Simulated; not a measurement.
**Cu: single-point calculation**

The run: single-point calculation of Cu (Fm-3m, 1 atom in the cell). Method and program: DFT, PBE, PAW with the program's default frozen-core files, scalar-relativistic, no spin polarisation.

Its volume is 0.43 times that of the source entry. It belongs to a series of runs on one base structure; here: volume scaled by 0.432, to set the pressure. Figures and captions count atoms from 1; the log counts them from 0 in places.

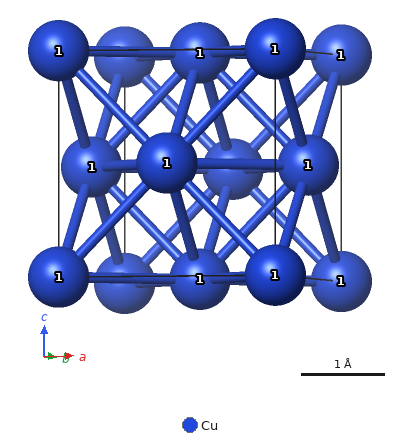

Figure 1. The input geometry (ball-and-stick view of the cell 4 times as large as that of the calculation, set on its symmetry axes, seen at an oblique angle; atoms are numbered from 1 in the order of the input).

Key numbers:

- outcome: converged
- space group (tolerance 0.01 Å): Fm-3m (225)
- electrons treated: 19
- free energy: −6616.4340 eV
- Fermi energy: 45.370 eV
- pressure: 922.31 GPa
- largest force (length of the vector): under 0.001 eV/Å
- hardware: 1 thread of Arm Neoverse V1, 24 GiB of memory available, shared host
- wall time: 3 s
- peak memory: 0.3 GiB

Notes:

The cell is under a pressure of 922 GPa at this level, so it is not at its equilibrium volume.

The input:
```yaml
crystal:
  lattice:
    - [0.0, 1.371746578, 1.371746578]
    - [1.371746578, 0.0, 1.371746578]
    - [1.371746578, 1.371746578, 0.0]
  atoms:
    - { symbol: Cu, position: [0.0, 0.0, 0.0] }
kpoints:
  mp_grid: { grid: [24, 24, 24] }
scf:
  occupations: { method: fermi_dirac, width: 0.05 }
hamiltonian:
  xc: pbe
  pseudopotentials: { kind: paw }
output:
  forces: true
  stress: true
  eigenvalues: true
```

Run as:
```bash
dft run input.yaml --threads 1 --pin off --max-ram 3584MiB --backend cpu --events-out ev --progress --plain --runs-dir out
```

The program's output:
```
Engine: dft, aarch64-unknown-linux-gnu
Pseudopotentials: kind: paw
Pseudopotential: Cu, paw, valence charge 19, recommended cutoff 420 eV (normal), Cu.paw
Functional definition: PBE
  parameter kappa = 0.804
  parameter beta = 0.06672455060314922
  exchange = pbe_x(kappa = kappa, mu = beta*pi^2/3)
  correlation = pbe_c(beta = beta)
Crystal: 1 atoms, lattice volume = 5.162 Å³
Basis set: ecut = 420 eV, 113 PW (Γ), exchange–correlation on 30×30×30 points (8 copies of the dense FFT grid, shifted against one another)
Bands: 14, of which v1, the nominal top of the filled ones, is band 10 counted from 1 (9 counted from 0)
Symmetry: 48 space group operations
Space group: Fm-3m (ITA 225), of the structure as read, at distance tolerance 1.7e-5 Å
k-points: 413 of 13824
Non-local potential: Cu, projectors of the file, l = 0: 3, l = 1: 2, l = 2: 3, l = 3: 1
PAW form: soft (Blöchl's): semilocal exchange-correlation on the pseudo side does not see the compensation charge
PAW one-centre angular grid: Cu, 590 points (default); XC on 64 Gauss nodes
Initial density: superposition of atomic densities (neutral atoms: chi_scale 0, normalization atom), corrected by the library's trained network
Initial wavefunctions: pseudopotential atomic-orbital guess
Functional: x = pbe(κ = 0.804, μ = 0.2195149727645171), c = pbe(β = 0.06672455060314922)
SCF iter   1: F=—  HF=-6616.446322 eV  |F-HF|=—  |Δ(HF+E_count)|=         —  Δρ=8.79e-2  dr2=1.65e-1  ethr=1.77e-3  ⟨swp⟩=5.4  Hψ=31967  notcnv=0
preconditioner: auto → none  [metal: Δε(μ)=0.043 eV  Ē_g=30.670 eV  σ=0.050 eV  W_gap=0.21  n_scr=0 (ndim 8)  ℏωp=54.2 eV  f_vac=0.000  D(μ)=0.17/eV (n_scr^D=0)]
SCF iter   2: F=—  HF=-6616.438890 eV  |F-HF|=—  |Δ(HF+E_count)|=   7.43e-3  Δρ=2.94e-2  dr2=1.97e-2  ethr=8.68e-4  ⟨swp⟩=2.6  Hψ=13338  notcnv=0  defer=142
SCF iter   3: F=—  HF=-6616.425754 eV  |F-HF|=—  |Δ(HF+E_count)|=   1.31e-2  Δρ=1.45e-2  dr2=4.30e-3  ethr=1.03e-4  ⟨swp⟩=2.9  Hψ=11712  notcnv=0  defer=142
SCF iter   4: F=—  HF=-6616.433987 eV  |F-HF|=—  |Δ(HF+E_count)|=   8.23e-3  Δρ=1.03e-3  dr2=2.14e-5  ethr=2.26e-5  ⟨swp⟩=2.0  Hψ=9926  notcnv=0  defer=142
SCF iter   5: F=—  HF=-6616.433970 eV  |F-HF|=—  |Δ(HF+E_count)|=   1.71e-5  Δρ=1.37e-4  dr2=3.68e-7  ethr=1.13e-7  ⟨swp⟩=2.1  Hψ=9622  notcnv=0  defer=142
SCF iter   6: F=-6616.433970 eV  HF=-6616.433970 eV  |F-HF|=5.43e-9  |Δ(HF+E_count)|=   2.44e-7  Δρ=1.47e-5  dr2=3.95e-9  ethr=5.26e-10  ⟨swp⟩=6.7  Hψ=28821  notcnv=0
SCF 1 converged in 6 iterations: F = -6616.433970 eV  dr2 = 3.95e-9
  greatest PAW one-centre occupation: 1.000 electrons in one spin orbital (limit 2), on the Cu atom at site 0 (counted from 0), in its partial waves of l = 1
```

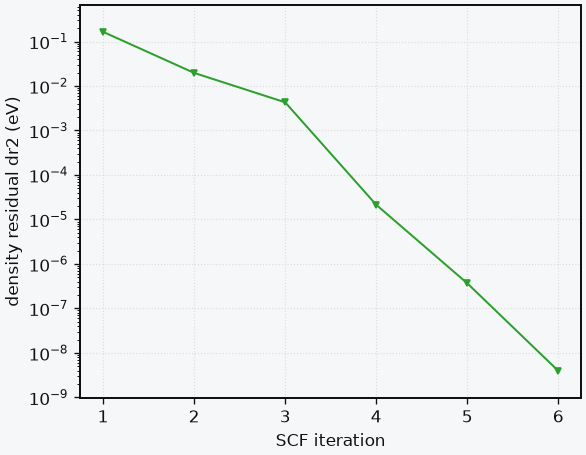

Figure 2. Convergence of the self-consistent field: density residual dr2 against the SCF iteration. The residual falls at every step.

```
SCF converged after 6 iterations
Free energy (F): -6616.433970 eV
Harris-Foulkes:  -6616.433970 eV  (|F-HF|=5.43e-9)
Internal energy: -6616.432513 eV  (E = F + TS)
E sigma→0 (E₀):  -6616.433242 eV
Entropy (-TS):   -0.001457 eV (-1.457 meV/atom)
Fermi energy:    45.369699 eV
--- Per-component energies (eV) ---
  E_band       = 92.409893
  E_kinetic    = 321.299587
  E_local      = -2425.720257  (includes V_loc(G=0)·N_el)
  E_nonlocal   = 412.649437
  E_hartree    = 1187.743335
  E_xc         = -98.138884
  E_vxc        = -127.251018  (∫ρ·V_xc dr)
  E_paw        = -1670.650190  (= ΣΔE_a)
  E_vpaw       = -464.050494  (= ΣTr[D̂ρ^β])
  E_aug_tail   = 0.000220  (compensation charges beyond the density's cutoff)
  E_ewald      = -4343.615761
  E_smearing   = -0.001457  (= −TS)
  E_closure    = 0.000000  (closes the sum)
  Σ components = -6616.433970   (vs F -6616.433970, Δ=0.00e0)
--- Forces (eV/Å), atoms counted from 1 ---
  atom   1  Cu    -0.00000000    -0.00000000     0.00000000
  max |Σ_I F_I| component: 2.79e-31 eV/Å
--- Stress (GPa, compression-positive) ---
      922.305327      -0.000000       0.000000
       -0.000000     922.305327       0.000000
       -0.000000       0.000000     922.305327
  P = ⅓ Tr σ = 922.3053 GPa (9223.053 kbar)
--- Band table (eV; the first three rows and the last of 413) ---
  k-point 0: bands = ["-71.9776", "-28.2033", "-28.2033", "-28.2033", "27.0892", "36.7254", "36.7254", "36.7254", "39.6754", "39.6754", "72.4752", "82.2731", "82.2731", "82.2731"]
  k-point 1: bands = ["-71.9692", "-28.2381", "-28.2075", "-28.2075", "27.2094", "36.6729", "36.7670", "36.7670", "39.6531", "39.6531", "72.4949", "80.9987", "82.2748", "82.2748"]
  k-point 2: bands = ["-71.9447", "-28.3398", "-28.2199", "-28.2199", "27.5635", "36.5260", "36.8826", "36.8826", "39.5963", "39.5963", "72.4707", "78.5894", "82.2827", "82.2827"]
  k-point 412: bands = ["-71.3173", "-29.4606", "-29.4606", "-28.9147", "32.7852", "35.2064", "35.2064", "39.3849", "42.2242", "55.9779", "55.9779", "58.7261", "63.6714", "86.8643"]
```
